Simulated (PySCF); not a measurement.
# A workflow on BClH4OSi (SMILES OB([SiH3])Cl)

We compute the energy along one coordinate (MP2/6-31+G**), then an energy scan (CAM-QTP00/SBKJC) of BClH4OSi. The job is set up through a Python script.

The calculation is run with PySCF 2.14.0.

**1. The molecule**

BClH4OSi: 8 atoms, total charge 0, spin state singlet. SMILES: `OB([SiH3])Cl`. Geometry: relaxed at PBE0-D4/def2-TZVP.

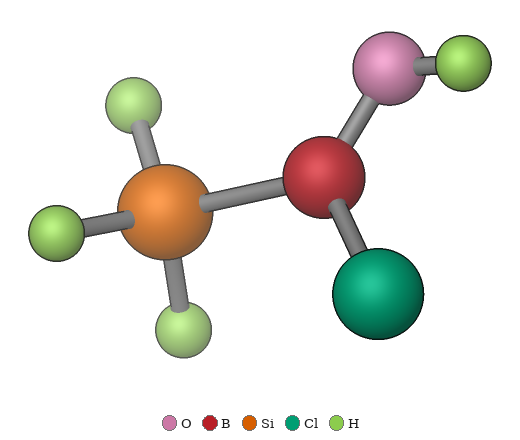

Viewed from a chosen angle; oxygen pink, boron red, silicon orange, chlorine teal, hydrogen green.

**2. The energy along one coordinate at MP2/6-31+G(d,p) (spherical functions, max memory mb 1860) (run 1)**

start.xyz

```xyz
8
BClH4OSi
O     -0.463400     1.550900    -0.888000
B     -0.138100     0.255300    -0.750100
Si     0.266300    -0.556200     1.058400
Cl    -0.059100    -0.776800    -2.196400
H     -0.632500     1.816900    -1.799600
H      0.148700     0.439400     2.155900
H      1.647900    -1.109100     1.049100
H     -0.677900    -1.677400     1.315000
```

run.py

```python
# OB([SiH3])Cl
import numpy
from pyscf import gto, mp
from scipy.spatial.transform import Rotation

mol = gto.M(
    atom='start.xyz',
    verbose=3,
    spin=0,
    basis='6-31+g**',
    max_memory=1860,
)

x0 = mol.atom_coords(unit='angstrom')
axis = x0[1] - x0[2]
r0 = -179.726  # dihedral 6-3-2-4 of the start, degrees
axis /= numpy.linalg.norm(axis)

scan, good = [], []
for r in [0, 30, 60, 90, 120, 150, 180, 210, 240, 270, 300, 330]:
    xyz = x0.copy()
    xyz[[0, 1, 3, 4]] = Rotation.from_rotvec(axis * numpy.radians(r - r0)).apply(x0[[0, 1, 3, 4]] - x0[1]) + x0[1]
    mol.set_geom_(xyz, unit='angstrom')
    myscf = mol.RHF()
    myscf.kernel()
    pt = mp.MP2(myscf, frozen=12).run()
    etot = pt.e_tot
    scan.append((r, etot))
    good.append(myscf.converged)
    print('dihedral = %.1f deg   E = %.8f Eh   converged: %s' % (r, etot, good[-1]))

e0 = min(e for r, e in scan)
print('angle   E - Emin (kcal/mol)')
for r, e in scan:
    print('%6.3f %10.3f' % (r, (e - e0) * 627.5095))
```

The run is started by

```
OMP_NUM_THREADS=1 python run.py
```

The program printed:

```text
converged SCF energy = -850.366438327112
E(RMP2) = -850.855735397015  E_corr = -0.489297069903629
E(SCS-RMP2) = -850.851962616924  E_corr = -0.485524289812454
dihedral = 0.0 deg   E = -850.85573540 Eh   converged: True
converged SCF energy = -850.366675856554
E(RMP2) = -850.856079860772  E_corr = -0.489404004217455
E(SCS-RMP2) = -850.852295111837  E_corr = -0.485619255282763
dihedral = 30.0 deg   E = -850.85607986 Eh   converged: True
converged SCF energy = -850.366863997236
E(RMP2) = -850.856355457057  E_corr = -0.489491459821428
E(SCS-RMP2) = -850.852562453581  E_corr = -0.485698456345121
dihedral = 60.0 deg   E = -850.85635546 Eh   converged: True
converged SCF energy = -850.366545364537
E(RMP2) = -850.85601000993  E_corr = -0.489464645393037
E(SCS-RMP2) = -850.852224437789  E_corr = -0.48567907325155
dihedral = 90.0 deg   E = -850.85601001 Eh   converged: True
converged SCF energy = -850.366337997213
E(RMP2) = -850.855706247582  E_corr = -0.489368250368949
E(SCS-RMP2) = -850.851932296064  E_corr = -0.485594298851227
dihedral = 120.0 deg   E = -850.85570625 Eh   converged: True
converged SCF energy = -850.366754495833
E(RMP2) = -850.856204583726  E_corr = -0.48945008789283
E(SCS-RMP2) = -850.852417153118  E_corr = -0.485662657285126
dihedral = 150.0 deg   E = -850.85620458 Eh   converged: True
converged SCF energy = -850.367099829918
E(RMP2) = -850.856600471996  E_corr = -0.489500642078135
E(SCS-RMP2) = -850.852803945455  E_corr = -0.485704115537146
dihedral = 180.0 deg   E = -850.85660047 Eh   converged: True
converged SCF energy = -850.366757378644
E(RMP2) = -850.85620655405  E_corr = -0.489449175405773
E(SCS-RMP2) = -850.852419136104  E_corr = -0.485661757460313
dihedral = 210.0 deg   E = -850.85620655 Eh   converged: True
converged SCF energy = -850.36634054887
E(RMP2) = -850.855707913687  E_corr = -0.489367364816814
E(SCS-RMP2) = -850.851933987317  E_corr = -0.485593438447443
dihedral = 240.0 deg   E = -850.85570791 Eh   converged: True
converged SCF energy = -850.366545390812
E(RMP2) = -850.856009546472  E_corr = -0.48946415566071
E(SCS-RMP2) = -850.852224024838  E_corr = -0.485678634026654
dihedral = 270.0 deg   E = -850.85600955 Eh   converged: True
converged SCF energy = -850.366862395017
E(RMP2) = -850.856353620836  E_corr = -0.489491225818681
E(SCS-RMP2) = -850.852560665256  E_corr = -0.485698270239052
dihedral = 300.0 deg   E = -850.85635362 Eh   converged: True
converged SCF energy = -850.366674508875
E(RMP2) = -850.856078478642  E_corr = -0.489403969766808
E(SCS-RMP2) = -850.852293741044  E_corr = -0.485619232168473
dihedral = 330.0 deg   E = -850.85607848 Eh   converged: True
angle   E - Emin (kcal/mol)
 0.000      0.543
30.000      0.327
60.000      0.154
90.000      0.371
120.000      0.561
150.000      0.248
180.000      0.000
210.000      0.247
240.000      0.560
270.000      0.371
300.000      0.155
330.000      0.328
```

Wall time 74 s (1 thread of Intel Xeon at 2.50GHz (Skylake/Cascade Lake), shared host); peak memory 0.36 GiB.

The scan, from its lowest point:

```
H6–Si3–B2–Cl4 (°)  energy (kJ/mol)
            0.000              2.3
           30.000              1.4
           60.000              0.6
           90.000              1.6
          120.000              2.3
          150.000              1.0
          180.000              0.0
          210.000              1.0
          240.000              2.3
          270.000              1.6
          300.000              0.6
          330.000              1.4
```

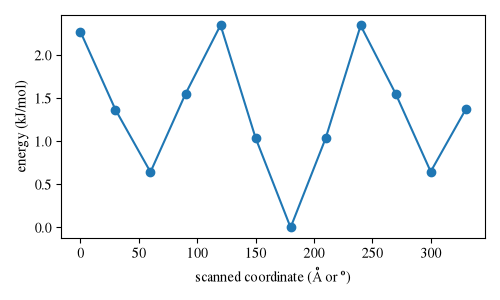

Energy along the scan.

**3. The energy along one coordinate at CAM-QTP00/SBKJC (density fitting with cc-pvqz-jkfit, core potential, IEF-PCM water, max memory mb 1860) (run 2)**

run.py

```python
# OB([SiH3])Cl
import numpy
from pyscf import gto, dft, solvent
from scipy.spatial.transform import Rotation

mol = gto.M(
    atom=[
    ('O', (-0.463400, 1.550900, -0.888000)),
    ('B', (-0.138100, 0.255300, -0.750100)),
    ('Si', (0.266300, -0.556200, 1.058400)),
    ('Cl', (-0.059100, -0.776800, -2.196400)),
    ('H', (-0.632500, 1.816900, -1.799600)),
    ('H', (0.148700, 0.439400, 2.155900)),
    ('H', (1.647900, -1.109100, 1.049100)),
    ('H', (-0.677900, -1.677400, 1.315000)),
],
    basis='sbkjc',
    max_memory=1860,
    spin=0,
    ecp={'O': 'sbkjc', 'B': 'sbkjc', 'Si': 'sbkjc', 'Cl': 'sbkjc'},
    charge=0,
    verbose=3,
)

x0 = mol.atom_coords(unit='angstrom')
axis = x0[1] - x0[2]
r0 = -179.726  # dihedral 6-3-2-4 of the start, degrees
axis /= numpy.linalg.norm(axis)
dm = None
scan, good = [], []
for r in [0, 30, 60, 90, 120, 150, 180, 210, 240, 270, 300, 330]:
    xyz = x0.copy()
    xyz[[0, 1, 3, 4]] = Rotation.from_rotvec(axis * numpy.radians(r - r0)).apply(x0[[0, 1, 3, 4]] - x0[1]) + x0[1]
    mol.set_geom_(xyz, unit='angstrom')
    myscf = dft.RKS(mol)
    myscf.xc = 'hyb_gga_xc_cam_qtp_00'
    myscf = myscf.density_fit(auxbasis='cc-pvqz-jkfit')
    myscf = myscf.PCM()
    myscf.with_solvent.method = 'IEF-PCM'
    myscf.with_solvent.eps = 78.3553
    myscf.kernel(dm0=dm)
    dm = myscf.make_rdm1()
    energy = myscf.e_tot
    scan.append((r, energy))
    good.append(myscf.converged)
    print('dihedral = %.1f deg   E = %.8f Eh   converged: %s' % (r, energy, good[-1]))

e0 = min(e for r, e in scan)
print('angle   E - Emin (kcal/mol)')
for r, e in scan:
    print('%6.3f %10.3f' % (r, (e - e0) * 627.5095))
```

The run is started by

```
OMP_NUM_THREADS=1 python run.py
```

The program printed:

```text
WARN: PCM is an experimental feature. It is still in testing.
Features and APIs may be changed in the future.

converged SCF energy = -39.880665724066
dihedral = 0.0 deg   E = -39.88066572 Eh   converged: True

WARN: PCM is an experimental feature. It is still in testing.
Features and APIs may be changed in the future.

converged SCF energy = -39.8809063877765
dihedral = 30.0 deg   E = -39.88090639 Eh   converged: True

WARN: PCM is an experimental feature. It is still in testing.
Features and APIs may be changed in the future.

converged SCF energy = -39.8810911200494
dihedral = 60.0 deg   E = -39.88109112 Eh   converged: True

WARN: PCM is an experimental feature. It is still in testing.
Features and APIs may be changed in the future.

converged SCF energy = -39.8807862587073
dihedral = 90.0 deg   E = -39.88078626 Eh   converged: True

WARN: PCM is an experimental feature. It is still in testing.
Features and APIs may be changed in the future.

converged SCF energy = -39.8805931481315
dihedral = 120.0 deg   E = -39.88059315 Eh   converged: True

WARN: PCM is an experimental feature. It is still in testing.
Features and APIs may be changed in the future.

converged SCF energy = -39.8809334059617
dihedral = 150.0 deg   E = -39.88093341 Eh   converged: True

WARN: PCM is an experimental feature. It is still in testing.
Features and APIs may be changed in the future.

converged SCF energy = -39.8812288036314
dihedral = 180.0 deg   E = -39.88122880 Eh   converged: True

WARN: PCM is an experimental feature. It is still in testing.
Features and APIs may be changed in the future.

converged SCF energy = -39.8809426113746
dihedral = 210.0 deg   E = -39.88094261 Eh   converged: True

WARN: PCM is an experimental feature. It is still in testing.
Features and APIs may be changed in the future.

converged SCF energy = -39.8805891275846
dihedral = 240.0 deg   E = -39.88058913 Eh   converged: True

WARN: PCM is an experimental feature. It is still in testing.
Features and APIs may be changed in the future.

converged SCF energy = -39.8808012211819
dihedral = 270.0 deg   E = -39.88080122 Eh   converged: True

WARN: PCM is an experimental feature. It is still in testing.
Features and APIs may be changed in the future.

converged SCF energy = -39.881075636118
dihedral = 300.0 deg   E = -39.88107564 Eh   converged: True

WARN: PCM is an experimental feature. It is still in testing.
Features and APIs may be changed in the future.

converged SCF energy = -39.8808878973476
dihedral = 330.0 deg   E = -39.88088790 Eh   converged: True
angle   E - Emin (kcal/mol)
 0.000      0.353
30.000      0.202
60.000      0.086
90.000      0.278
120.000      0.399
150.000      0.185
180.000      0.000
210.000      0.180
240.000      0.401
270.000      0.268
300.000      0.096
330.000      0.214
```

It took 3.6 min on 1 thread of Intel Xeon at 2.50GHz (Skylake/Cascade Lake), shared host; peak memory 0.39 GiB.

The scan, from its lowest point:

```
H6–Si3–B2–Cl4 (°)  energy (kJ/mol)
            0.000              1.5
           30.000              0.8
           60.000              0.4
           90.000              1.2
          120.000              1.7
          150.000              0.8
          180.000              0.0
          210.000              0.8
          240.000              1.7
          270.000              1.1
          300.000              0.4
          330.000              0.9
```

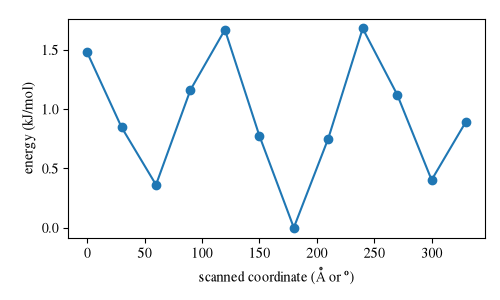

Energy along the scan.
